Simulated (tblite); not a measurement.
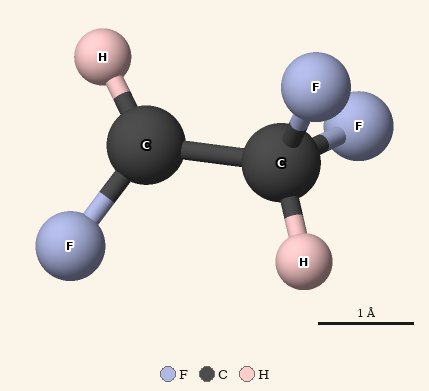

*The input geometry (ball-and-stick view, seen at a tilt).*

Bond lengths as drawn: C–C 1.47 Å, C–F 1.33 to 1.36 Å and C–H 1.07 to 1.10 Å.

## C2H2F3: frequency calculation

The run: frequency calculation of C2H2F3, multiplicity 2, SMILES F[CH]C(F)F. Method and program: GFN2-xTB harmonic vibrations, gas phase (tblite 0.8.0).

### Input file
```
{"job": {"kind": "ir", "xc": "GFN2-xTB", "basis": "xTB"}, "charge": 0, "multiplicity": 2}
F      0.977092    -0.101701    -1.631204
C      0.601798    -0.266633    -0.366645
C     -0.730424     0.219348     0.032133
F     -1.496393    -0.788895     0.541190
F     -0.645746     1.131745     1.043805
H      1.308750    -0.750648     0.280534
H     -1.279415     0.681077    -0.802463
```

The first line tells a small driver script what to run in tblite; the rest is the geometry in Å.

Launch command:
```bash
OMP_NUM_THREADS=1 python <driver script> task.json out
```

### The program's output
```
mode    cm-1     km/mol
  1      48.6      7.58
  2     192.9     28.99
  3     318.1     27.25
  4     412.9     22.76
  5     419.0     12.48
  6     561.7      6.28
  7     933.1    203.68
  8    1005.8    104.94
  9    1063.9     53.59
 10    1138.9     41.10
 11    1210.5     40.09
 12    1222.2      4.25
 13    1359.7     23.72
 14    2904.2     14.09
 15    3148.2      1.47
ZPE 95.341  H(298)-E 112.483  G(298)-E 17.419 kJ/mol  S 318.85 J/(mol K)
```

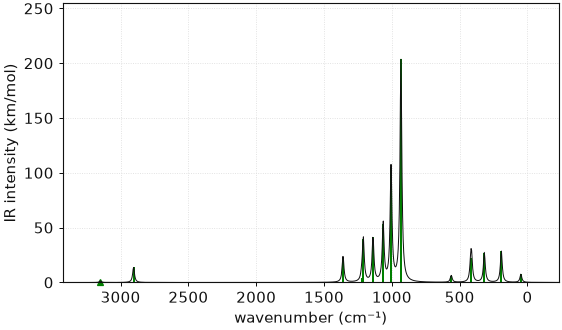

*Harmonic infrared spectrum, unscaled: sticks (degenerate modes added up, dark ones marked on the axis) with a Lorentzian envelope of 16 cm⁻¹ full width, scaled to the tallest stick.*

15 modes from 49 to 3148 cm⁻¹, none imaginary. The strongest line is at 933 cm⁻¹ (204 km/mol). All modes, in cm⁻¹ (km/mol): 49 (7.6), 193 (29), 318 (27), 413 (23), 419 (12.5), 562 (6.3), 933 (204), 1006 (105), 1064 (54), 1139 (41), 1210 (40), 1222 (4.2), 1360 (24), 2904 (14.1), 3148 (1.5).

### Key numbers

- outcome: converged
- total energy: −528.1410 eV
- zero-point energy: 22.7870 kcal/mol
- hardware: 1 CPU thread, shared host
- peak memory: 0.43 GiB

Run time: the GFN2-xTB harmonic vibrations run behind this (7 atoms in its input) took 0.13 s of wall time on one thread of Arm Neoverse V1. The machine was shared, so the time is rough.
